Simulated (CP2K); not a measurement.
# MNDO run of C2H8AlClSi (SMILES C[CH2][Al]([SiH3])[Cl])

Aim: the energy change on altering one bond length of C2H8AlClSi at MNDO, from 2 runs. 

The results are computed with CP2K 2026.2.

3 further runs of the same task are left out: 1 that didn't finish, 2 set aside as unsound or not needed.

## 1. The structure to begin with

C2H8AlClSi has 13 atoms, charge 0, and is taken as a singlet. As SMILES, `C[CH2][Al]([SiH3])[Cl]`. Geometry: a rough force-field guess. This is one conformer, not always the lowest.

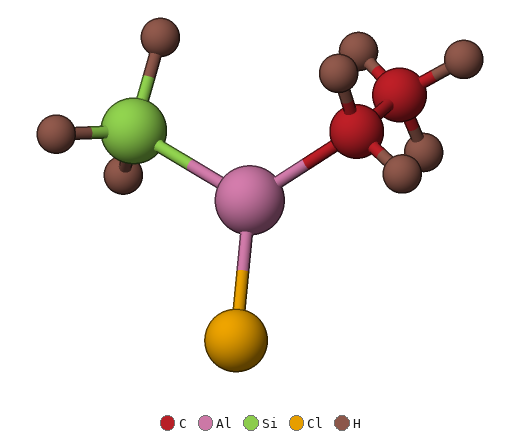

Viewed from a chosen angle; carbon red, aluminium pink, silicon green, chlorine amber, hydrogen brown.

## 2. A single-point energy at MNDO

calc.inp reads:

```
&GLOBAL
   PROJECT calc
   RUN_TYPE ENERGY
   PRINT_LEVEL MEDIUM
&END

&FORCE_EVAL
   METHOD Quickstep
   &DFT
      CHARGE 0
      MULTIPLICITY 1
      &QS
         METHOD MNDO
         EPS_DEFAULT 1.0E-10
         &SE
            &COULOMB
               CUTOFF [angstrom] 50
               RC_RANGE [angstrom] 0
            &END
            &EXCHANGE
               CUTOFF [angstrom] 50
               RC_RANGE [angstrom] 0
            &END
         &END
      &END
      # no periodic images
      &POISSON
         PERIODIC NONE
         POISSON_SOLVER ANALYTIC
      &END
      # self-consistent field
      &SCF
         SCF_GUESS ATOMIC
         EPS_SCF 1.0E-07
         MAX_SCF 150
         ADDED_MOS 8
         &DIAGONALIZATION
            ALGORITHM STANDARD
         &END
         &MIXING
            METHOD DIRECT_P_MIXING
            ALPHA 0.4
         &END
      &END
      &PRINT
         &MOMENTS
            PERIODIC F
            REFERENCE COM
            MAX_MOMENT 1
         &END
         &MO ON
            ENERGIES T
            OCCUPATION_NUMBERS T
            NDIGITS 6
            &EACH
               QS_SCF 0
            &END
            ADD_LAST NUMERIC
         &END
         &HIRSHFELD OFF
         &END
      &END
   &END
   # structure
   &SUBSYS
      &CELL
         ABC [angstrom] 13.4 15.3 14.7
         PERIODIC NONE
      &END
      &COORD
         C      5.686750     9.147050     8.911650
         C      7.083750     9.286350     8.443450
         Al     7.450850     7.968950     6.983250
         Si     7.253750     5.675250     7.399850
         Cl     8.176250     8.657750     4.999750
         H      5.450850     9.952650     9.700250
         H      5.454250     8.180050     9.305250
         H      4.990950     9.420050     8.045250
         H      7.766150     9.103650     9.344650
         H      7.292650    10.311650     8.081950
         H      6.172950     5.130650     6.484750
         H      6.725850     5.484250     8.799750
         H      8.409050     4.988350     7.203450
      &END
   &END
&END
```

Launch:

```console
$ OMP_NUM_THREADS=1 cp2k.psmp -i calc.inp > calc.out 2>&1
```

What it wrote:

```text
CP2K| version string:                                       CP2K version 2026.2
[...]
 GLOBAL| Method name                                                        CP2K
[...]
 GLOBAL| Run type                                                         ENERGY
[...]
                             - Atoms:                                         13
[...]
                             - Spherical basis functions:                     28
[...]
 Number of electrons:                                                         30
[...]
     1 P_Mix/Diag. 0.40E+00    0.0     0.81813238       -24.9656731934 -2.50E+01
[...]
    20 DIIS/Diag.  0.91E-07    0.0     0.00000010       -31.6101930064 -1.85E-13
  *** SCF run converged in    20 steps ***
  Core-core repulsion energy [eV]:                           1778.55696036050676
  Core Hamiltonian energy [eV]:                             -1323.26920421077489
  Two-electron integral energy [eV]:                        -2630.88970365448631
  Electronic energy [eV]:                                   -2638.71405603801804
  Total energy [eV]:                                         -860.15709567751139
  Atomic reference energy [eV]:                               858.99278695454700
  Heat of formation [kcal/mol]:                               -26.84959912430421
[...]
 SE_DIPOLE| Moment [Debye]          0.42046385       1.54174959      -2.34913428
 SE_DIPOLE| Derivative [a.u.]       0.00000000       0.00000000       0.00000000
 ENERGY| Total FORCE_EVAL ( QS ) energy [hartree]            -31.610193006419465
[...]
```

Wall time 0.2 s (1 thread of Arm Neoverse V2, shared host).

## 3. The distorted shape, same level

calc.inp reads:

```
&GLOBAL
 PROJECT calc
 RUN_TYPE ENERGY
 PRINT_LEVEL MEDIUM
&END GLOBAL
&FORCE_EVAL
 METHOD Quickstep
 &DFT
  CHARGE 0
  MULTIPLICITY 1
  &QS
   METHOD MNDO
   EPS_DEFAULT 1.0E-10
   &SE
    &COULOMB
     CUTOFF [angstrom] 50
     RC_RANGE [angstrom] 0
    &END COULOMB
    &EXCHANGE
     CUTOFF [angstrom] 50
     RC_RANGE [angstrom] 0
    &END EXCHANGE
   &END SE
  &END QS
  &POISSON
   PERIODIC NONE
   POISSON_SOLVER ANALYTIC
  &END POISSON
  &SCF
   SCF_GUESS ATOMIC
   EPS_SCF 1.0E-07
   MAX_SCF 150
   ADDED_MOS 8
   &DIAGONALIZATION
    ALGORITHM STANDARD
   &END DIAGONALIZATION
   &MIXING
    METHOD DIRECT_P_MIXING
    ALPHA 0.4
   &END MIXING
  &END SCF
  &PRINT
   &MOMENTS
    PERIODIC F
    REFERENCE COM
    MAX_MOMENT 1
   &END MOMENTS
   &MO ON
    ENERGIES T
    OCCUPATION_NUMBERS T
    NDIGITS 6
    &EACH
     QS_SCF 0
    &END EACH
    ADD_LAST NUMERIC
   &END MO
   &HIRSHFELD OFF
   &END HIRSHFELD
  &END PRINT
 &END DFT
 &SUBSYS
  &CELL
   ABC [angstrom] 13.6 16.1 15.6
   PERIODIC NONE
  &END CELL
  &COORD
   C      5.676619     9.942272     9.799712
   C      7.073619    10.081572     9.331512
   Al     7.660980     7.973729     6.995188
   Si     7.463880     5.680029     7.411788
   Cl     8.386380     8.662528     5.011688
   H      5.440720    10.747872    10.588312
   H      5.444119     8.975272    10.193312
   H      4.980820    10.215272     8.933312
   H      7.756020     9.898872    10.232712
   H      7.282520    11.106872     8.970012
   H      6.383080     5.135429     6.496688
   H      6.935980     5.489029     8.811688
   H      8.619180     4.993129     7.215388
  &END COORD
 &END SUBSYS
&END FORCE_EVAL
```

Launch:

```console
$ OMP_NUM_THREADS=1 cp2k.psmp -i calc.inp -o calc.out
```

What it wrote:

```text
CP2K| version string:                                       CP2K version 2026.2
[...]
 GLOBAL| Method name                                                        CP2K
[...]
 GLOBAL| Run type                                                         ENERGY
[...]
                             - Atoms:                                         13
[...]
                             - Spherical basis functions:                     28
[...]
 Number of electrons:                                                         30
[...]
     1 P_Mix/Diag. 0.40E+00    0.0     0.80462423       -25.0524812310 -2.51E+01
[...]
    22 DIIS/Diag.  0.65E-07    0.0     0.00000009       -31.4628591631 -1.42E-13
  *** SCF run converged in    22 steps ***
  Core-core repulsion energy [eV]:                           1617.19003742489235
  Core Hamiltonian energy [eV]:                             -1319.25858005783516
  Two-electron integral energy [eV]:                        -2308.15879055930691
  Electronic energy [eV]:                                   -2473.33797533748884
  Total energy [eV]:                                         -856.14793791259638
  Atomic reference energy [eV]:                               858.99278695454700
  Heat of formation [kcal/mol]:                                65.60378260421201
[...]
 SE_DIPOLE| Moment [Debye]          0.42989855       1.65141927      -2.14802230
 SE_DIPOLE| Derivative [a.u.]       0.00000000       0.00000000       0.00000000
 ENERGY| Total FORCE_EVAL ( QS ) energy [hartree]            -31.462859163126190
[...]
```

It took 0.2 s on 1 thread of Arm Neoverse V2, shared host.

## 4. What came out

At MNDO:

| quantity | value |
| --- | --- |
| first shape: total energy | -31.61019 Eh |
| first shape: dipole moment | 2.84 D |
| first shape: HOMO energy | -9.51 eV |
| first shape: LUMO energy | -1.16 eV |
| first shape: HOMO–LUMO gap | 8.35 eV |
| first shape: heat of formation | -26.8 kcal/mol |
| distorted shape: total energy | -31.46286 Eh |
| distorted shape: dipole moment | 2.74 D |
| distorted shape: HOMO energy | -7.55 eV |
| distorted shape: LUMO energy | -1.97 eV |
| distorted shape: HOMO–LUMO gap | 5.58 eV |
| distorted shape: heat of formation | 65.6 kcal/mol |
| energy change with the C2–Al3 bond stretched from 2.001 to 3.201 Å | 4.009 eV |

In words: With the C2–Al3 bond stretched from 2.001 to 3.201 Å the energy rises by 4.01 eV (387 kJ/mol). The first shape isn't relaxed at this level, so the change isn't measured from a minimum.
